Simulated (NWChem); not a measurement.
Single-point calculation, with input and output: ZnNH₃O

System: ZnNH₃O, SMILES [NH2][Zn][OH].
Method: PBE/pcseg-1, RKS, dispersion D2 (NWChem 7.3.0).

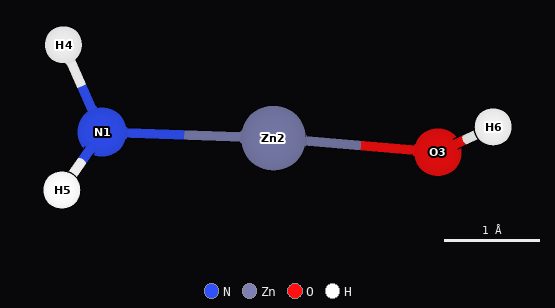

**Figure 1.** The structure (ball-and-stick view, seen at a tilt; atoms are numbered from 1 in the order of the input). Sticks mark near contacts.

Input
```
echo
start h3nozn
memory total 2200 mb
geometry units angstroms noautosym nocenter noautoz
  N       -1.026280       0.100300      -1.005980
  Zn       0.320220      -0.226600       0.158120
  O        1.674720      -0.755000       1.169820
  H       -0.917080       0.915100      -1.593980
  H       -1.957180       0.126500      -0.612880
  H        1.905620      -0.160300       1.884920
end
basis spherical bse
  * library pcseg-1
end
dft
  xc xpbe96 cpbe96
  disp vdw 2
  grid fine
  convergence energy 1e-08
  maxiter 100
  mulliken
  noprint "final vectors analysis"
end
task dft energy
```

Run as:
```bash
nwchem h3nozn.nw > h3nozn.out
```

Output
```
============================== echo of input deck ==============================
echo
start h3nozn
memory total 2200 mb
geometry units angstroms noautosym nocenter noautoz
  N       -1.026280       0.100300      -1.005980
  Zn       0.320220      -0.226600       0.158120
  O        1.674720      -0.755000       1.169820
  H       -0.917080       0.915100      -1.593980
  H       -1.957180       0.126500      -0.612880
  H        1.905620      -0.160300       1.884920
end
basis spherical bse
  * library pcseg-1
end
dft
  xc xpbe96 cpbe96
  disp vdw 2
  grid fine
  convergence energy 1e-08
  maxiter 100
  mulliken
  noprint "final vectors analysis"
end
task dft energy
================================================================================

             Northwest Computational Chemistry Package (NWChem) 7.3.0
             --------------------------------------------------------

           Job information
           ---------------

    nwchem branch   = 7.3.0
    use scalapack   = T
    input           = h3nozn.nw
    prefix          = h3nozn.
    data base       = ./h3nozn.db
    status          = startup
    nproc           =        1

           Memory information
           ------------------

    heap     =     72089594 doubles =      550.0 Mbytes
    stack    =     72089599 doubles =      550.0 Mbytes
    global   =    144179200 doubles =     1100.0 Mbytes (distinct from heap & stack)
    total    =    288358393 doubles =     2200.0 Mbytes
    verify   = yes
    hardfail = no

           Directory information
           ---------------------

  0 permanent = .
  0 scratch   = .

                                NWChem Input Module
                                -------------------

 Scaling coordinates for geometry "geometry" by  1.889725989
 (inverse scale =  0.529177249)

                             Geometry "geometry" -> ""
                             -------------------------

 Output coordinates in angstroms (scale by  1.889725989 to convert to a.u.)

  No.       Tag          Charge          X              Y              Z
 ---- ---------------- ---------- -------------- -------------- --------------
    1 N                    7.0000    -1.02628000     0.10030000    -1.00598000
    2 Zn                  30.0000     0.32022000    -0.22660000     0.15812000
    3 O                    8.0000     1.67472000    -0.75500000     1.16982000
    4 H                    1.0000    -0.91708000     0.91510000    -1.59398000
    5 H                    1.0000    -1.95718000     0.12650000    -0.61288000
    6 H                    1.0000     1.90562000    -0.16030000     1.88492000

      Atomic Mass
      -----------

      N                 14.003070
      Zn                63.929100
      O                 15.994910
      H                  1.007825

 Effective nuclear repulsion energy (a.u.)     176.4817452841

            Nuclear Dipole moment (a.u.)
            ----------------------------
        X                 Y               Z
 ---------------- ---------------- ----------------
    28.0657568482   -21.2681101111    12.7336540124

            XYZ format geometry
            -------------------
     6
 geometry
 N                    -1.02628000     0.10030000    -1.00598000
 Zn                    0.32022000    -0.22660000     0.15812000
 O                     1.67472000    -0.75500000     1.16982000
 H                    -0.91708000     0.91510000    -1.59398000
 H                    -1.95718000     0.12650000    -0.61288000
 H                     1.90562000    -0.16030000     1.88492000

 ==============================================================================
                                internuclear distances
 ------------------------------------------------------------------------------
       center one      |      center two      | atomic units |  angstroms
 ------------------------------------------------------------------------------
    2 Zn               |   1 N                |     3.41986  |     1.80971
    3 O                |   2 Zn               |     3.34722  |     1.77127
    4 H                |   1 N                |     1.91000  |     1.01073
    5 H                |   1 N                |     1.91020  |     1.01084
    6 H                |   3 O                |     1.81094  |     0.95831
 ------------------------------------------------------------------------------
                         number of included internuclear distances:          5
 ==============================================================================

 ==============================================================================
                                 internuclear angles
 ------------------------------------------------------------------------------
        center 1       |       center 2       |       center 3       |  degrees
 ------------------------------------------------------------------------------
    2 Zn               |   1 N                |   4 H                |   116.07
    2 Zn               |   1 N                |   5 H                |   116.09
    4 H                |   1 N                |   5 H                |   107.75
    1 N                |   2 Zn               |   3 O                |   172.00
    2 Zn               |   3 O                |   6 H                |   115.17
 ------------------------------------------------------------------------------
                            number of included internuclear angles:          5
 ==============================================================================

 Summary of "ao basis" -> "" (spherical)
 ------------------------------------------------------------------------------
       Tag                 Description            Shells   Functions and Types
 ---------------- ------------------------------  ------  ---------------------
 *                          pcseg-1                   on all atoms

  pbe96 is a nonlocal functional; adding pw91lda local functional.

                                 NWChem DFT Module
                                 -----------------

                      Basis "ao basis" -> "ao basis" (spherical)
                      -----
  [basis functions not shown]

 Summary of "ao basis" -> "ao basis" (spherical)
 ------------------------------------------------------------------------------
       Tag                 Description            Shells   Functions and Types
 ---------------- ------------------------------  ------  ---------------------
 N                          pcseg-1                  6       14   3s2p1d
 Zn                         pcseg-1                 11       31   5s3p2d1f
 O                          pcseg-1                  6       14   3s2p1d
 H                          pcseg-1                  3        5   2s1p

 Summary of "ao basis" -> "ao basis" (spherical)
 ------------------------------------------------------------------------------
       Tag                 Description            Shells   Functions and Types
 ---------------- ------------------------------  ------  ---------------------
 N                          pcseg-1                  6       14   3s2p1d
 Zn                         pcseg-1                 11       31   5s3p2d1f
 O                          pcseg-1                  6       14   3s2p1d
 H                          pcseg-1                  3        5   2s1p

  Caching 1-el integrals
  itol2e modified to match energy
  convergence criterion.
  tol_rho modified to match energy
  convergence criterion.

            General Information
            -------------------
          SCF calculation type: DFT
          Wavefunction type:  closed shell.
          No. of atoms     :     6
          No. of electrons :    48
           Alpha electrons :    24
            Beta electrons :    24
          Charge           :     0
          Spin multiplicity:     1
          Use of symmetry is: off; symmetry adaption is: off
          Maximum number of iterations: 100
          AO basis - number of functions:    74
                     number of shells:    32
          Convergence on energy requested:  1.00D-08
          Convergence on density requested:  1.00D-05
          Convergence on gradient requested:  5.00D-04

              XC Information
              --------------
          PerdewBurkeErnzerhof Exchange Functional  1.000
            Perdew 1991 LDA Correlation Functional  1.000 local
           PerdewBurkeErnz. Correlation Functional  1.000 non-local

             Grid Information
             ----------------
          Grid used for XC integration:  fine
          Radial quadrature: Mura-Knowles
          Angular quadrature: Lebedev.
          Tag              B.-S. Rad. Rad. Pts. Rad. Cut. Ang. Pts.
          ---              ---------- --------- --------- ---------
          N                   0.65       70          11.0       590
          Zn                  1.35      140           9.0       974
          O                   0.60       70          11.0       590
          H                   0.35       60          12.0       590
          Grid pruning is: on
          Number of quadrature shells:   460
          Spatial weights used:  Erf1

          Convergence Information
          -----------------------
          Convergence aids based upon iterative change in
          total energy or number of iterations.
          Levelshifting, if invoked, occurs when the
          HOMO/LUMO gap drops below (HL_TOL):  1.00D-02
          DIIS, if invoked, will attempt to extrapolate
          using up to (NFOCK): 10 stored Fock matrices.

                    Damping( 0%)  Levelshifting(0.5)       DIIS
                  --------------- ------------------- ---------------
          dE  on:    start            ASAP                start
          dE off:    2 iters        100 iters           100 iters

      Screening Tolerance Information
      -------------------------------
          Density screening/tol_rho:  1.00D-11
          AO Gaussian exp screening on grid/accAOfunc:  18
          CD Gaussian exp screening on grid/accCDfunc:  20
          XC Gaussian exp screening on grid/accXCfunc:  20
          Schwarz screening/accCoul:  1.00D-09

      Dispersion Parameters
      ---------------------

          s6 scale factor :        0.750000000000
              vdW contrib :       -0.001490524583

      Superposition of Atomic Density Guess
      -------------------------------------

 Sum of atomic energies:       -1908.08374998

      Non-variational initial energy
      ------------------------------

 Total energy =   -1908.841475
 1-e energy   =   -3014.434456
 2-e energy   =     929.111236
 HOMO         =      -0.354745
 LUMO         =      -0.068366

   Time after variat. SCF:      0.5

     ---------------------------------------------
      Total Density - Mulliken Population Analysis
     ---------------------------------------------

    Atom       Charge   Shell Charges
 -----------   ------   -------------------------------------------------------
    1 N    7     8.04   2.00  0.87  0.68  2.64  1.84  0.01
    2 Zn  30    28.79   2.00  2.00  2.00  0.42  0.19  6.00  5.99  0.19  8.97  1.03  0.00
    3 O    8     9.06   2.00  0.93  0.86  3.23  2.03  0.00
    4 H    1     0.73   0.62  0.07  0.04
    5 H    1     0.73   0.62  0.07  0.04
    6 H    1     0.64   0.55  0.04  0.05
   Time prior to 1st pass:      0.5

 Grid_pts file          = ./h3nozn.gridpts.0
 Record size in doubles =  12289        No. of grid_pts per rec  =   3070
 Max. records in memory =    162        Max. recs in file   = *********

           Memory utilization after 1st SCF pass:
           Heap Space remaining (MW):       36.53            36534986
          Stack Space remaining (MW):       72.09            72089044

   convergence    iter        energy       DeltaE   RMS-Dens  Diis-err    time
 ---------------- ----- ----------------- --------- --------- ---------  ------
 d= 0,ls=0.0,diis     1  -1910.4499656786 -2.09D+03  2.60D-02  9.80D-01     1.5
 d= 0,ls=0.0,diis     2  -1910.0593506492  3.91D-01  1.78D-02  4.59D+00     2.4
 d= 0,ls=0.0,diis     3  -1910.5434482030 -4.84D-01  4.54D-03  1.75D-01     3.4
 d= 0,ls=0.0,diis     4  -1910.5543338079 -1.09D-02  1.94D-03  6.45D-02     4.3
 d= 0,ls=0.0,diis     5  -1910.5607998346 -6.47D-03  4.49D-04  1.92D-03     5.3
  Resetting Diis
 d= 0,ls=0.0,diis     6  -1910.5609286790 -1.29D-04  1.95D-04  7.47D-04     6.2
 d= 0,ls=0.0,diis     7  -1910.5609922630 -6.36D-05  5.20D-05  6.33D-06     7.2
 d= 0,ls=0.0,diis     8  -1910.5609913822  8.81D-07  3.49D-05  1.60D-05     8.2
 d= 0,ls=0.0,diis     9  -1910.5609927620 -1.38D-06  7.61D-06  1.33D-06     9.1
 d= 0,ls=0.0,diis    10  -1910.5609928748 -1.13D-07  1.20D-06  1.78D-08    10.1
 d= 0,ls=0.0,diis    11  -1910.5609928768 -2.04D-09  1.69D-07  6.01D-10    11.1

         Total DFT energy =    -1910.560992876803
      One electron energy =    -3014.224653701719
           Coulomb energy =     1014.559263063849
    Exchange-Corr. energy =      -87.375856998484
 Nuclear repulsion energy =      176.481745284133

    Dispersion correction =       -0.001490524583

 Numeric. integr. density =       47.999999593908

     Total iterative time =     10.6s

     ---------------------------------------------
      Total Density - Mulliken Population Analysis
     ---------------------------------------------

    Atom       Charge   Shell Charges
 -----------   ------   -------------------------------------------------------
    1 N    7     7.59   1.99  0.82  0.67  2.46  1.64  0.01
    2 Zn  30    29.35   2.00  2.00  2.00  0.71  0.14  6.00  6.00  0.52  8.84  1.14  0.00
    3 O    8     8.60   1.99  0.90  0.88  2.92  1.90  0.01
    4 H    1     0.84   0.73  0.07  0.04
    5 H    1     0.84   0.73  0.07  0.04
    6 H    1     0.78   0.70  0.03  0.05

     -------------------------------------------
      Total Density - Lowdin Population Analysis
     -------------------------------------------

    Atom       Charge   Shell Charges
 -----------   ------   -------------------------------------------------------
    1 N    7     7.45   1.99  0.68  0.55  2.29  1.91  0.03
    2 Zn  30    29.44   2.00  2.00  1.92  0.59  0.25  5.99  5.87  0.76  8.65  1.41  0.00
    3 O    8     8.43   1.99  0.83  0.72  2.78  2.09  0.02
    4 H    1     0.90   0.62  0.19  0.10
    5 H    1     0.90   0.62  0.19  0.10
    6 H    1     0.88   0.58  0.16  0.14

 center of mass
 --------------
 x =   0.62199954 y =  -0.47305812 z =   0.28084281

 moments of inertia (a.u.)
 ------------------
         176.368405282847          70.418640796890        -180.658780556811
          70.418640796890         378.768537754914          57.409374544904
        -180.658780556811          57.409374544904         254.905240300540

     Multipole analysis of the density
     ---------------------------------

     L   x y z        total         alpha         beta         nuclear
     -   - - -        -----         -----         ----         -------
     0   0 0 0     -0.000000    -24.000000    -24.000000     48.000000

     1   1 0 0     -0.426101    -14.245929    -14.245929     28.065757
     1   0 1 0      0.912984     11.090547     11.090547    -21.268110
     1   0 0 1      0.277236     -6.228209     -6.228209     12.733654

     2   2 0 0    -20.388897    -83.739542    -83.739542    147.090187
     2   1 1 0      1.963754     26.702449     26.702449    -51.441144
     2   1 0 1     -1.277700    -55.404957    -55.404957    109.532214
     2   0 2 0    -19.818338    -22.497445    -22.497445     25.176553
     2   0 1 1      0.390676     19.274185     19.274185    -38.157694
     2   0 0 2    -18.774129    -54.473852    -54.473852     90.173575

 Task  times  cpu:       11.0s     wall:       11.0s
 Total times  cpu:       11.1s     wall:       11.1s
```

Summary

```csv
quantity,value
outcome,converged
total energy,−1910.560993 hartree
dispersion energy,−0.001491 hartree
basis functions,74
dipole moment,2.66 D
hardware,"1 thread of Intel Xeon (Granite Rapids), 16 GiB of memory available, shared host"
wall time,12 s
peak memory,0.12 GiB
```
